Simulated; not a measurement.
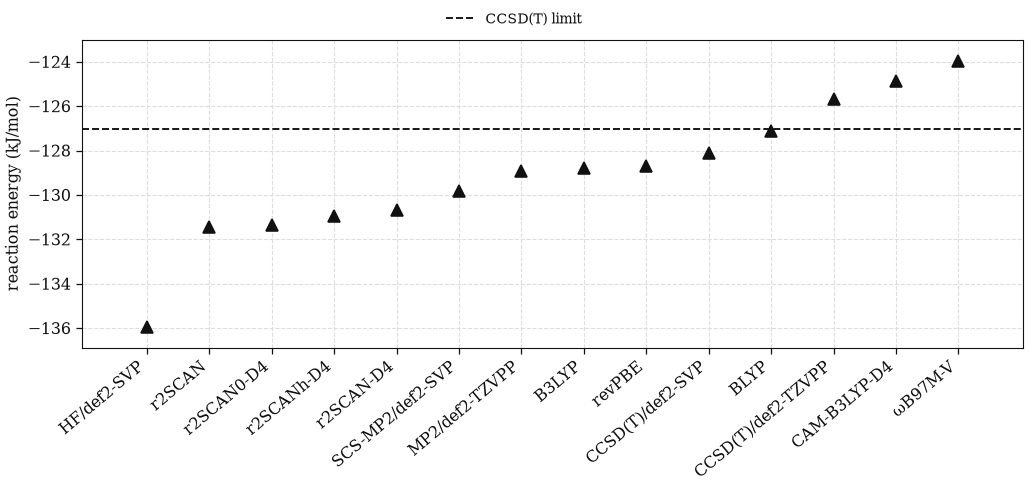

Electronic reaction energy of C₂H₆AlBr (C[CH2][AlH][Br]) + H₂S (S) → AlH₂SBr ([SH][AlH][Br]) + C₂H₆ (CC) (SMILES in brackets) at several levels (functionals in def2-TZVPP unless a basis is named), isolated molecules at PBE0-D4 triple-zeta geometries, minima by their frequencies, no zero-point or thermal terms. The line is frozen-core CCSD(T) at the basis limit (MP2 extrapolated from triple and quadruple zeta, plus CCSD(T) less MP2 in a smaller set). No dispersion term is added to r2SCAN, B3LYP, revPBE and BLYP. The distance of HF/def2-SVP, SCS-MP2/def2-SVP, MP2/def2-TZVPP, CCSD(T)/def2-SVP and CCSD(T)/def2-TZVPP to the limit includes basis error.

### Which level comes closest to the line (CCSD(T) limit), and which misses most?

Closest BLYP (−127.1 kJ/mol), against −127.0 kJ/mol; farthest HF/def2-SVP (−135.9 kJ/mol).

### Give the values.

| level | kJ/mol | less CCSD(T) limit |
| --- | --- | --- |
| HF/def2-SVP | −135.9 | −8.9 |
| r2SCAN | −131.4 | −4.4 |
| r2SCAN0-D4 | −131.4 | −4.3 |
| r2SCANh-D4 | −131.0 | −3.9 |
| r2SCAN-D4 | −130.7 | −3.7 |
| SCS-MP2/def2-SVP | −129.8 | −2.8 |
| MP2/def2-TZVPP | −128.9 | −1.9 |
| B3LYP | −128.8 | −1.8 |
| revPBE | −128.7 | −1.7 |
| CCSD(T)/def2-SVP | −128.1 | −1.1 |
| BLYP | −127.1 | −0.1 |
| CCSD(T)/def2-TZVPP | −125.7 | 1.3 |
| CAM-B3LYP-D4 | −124.9 | 2.1 |
| ωB97M-V | −124.0 | 3.1 |
| CCSD(T) limit | −127.0 | 0.0 |

Caveats: no scalar relativity up to krypton; outer-core shells are correlated without core-valence functions, which makes the correlated values less sure; one conformer of each flexible molecule.
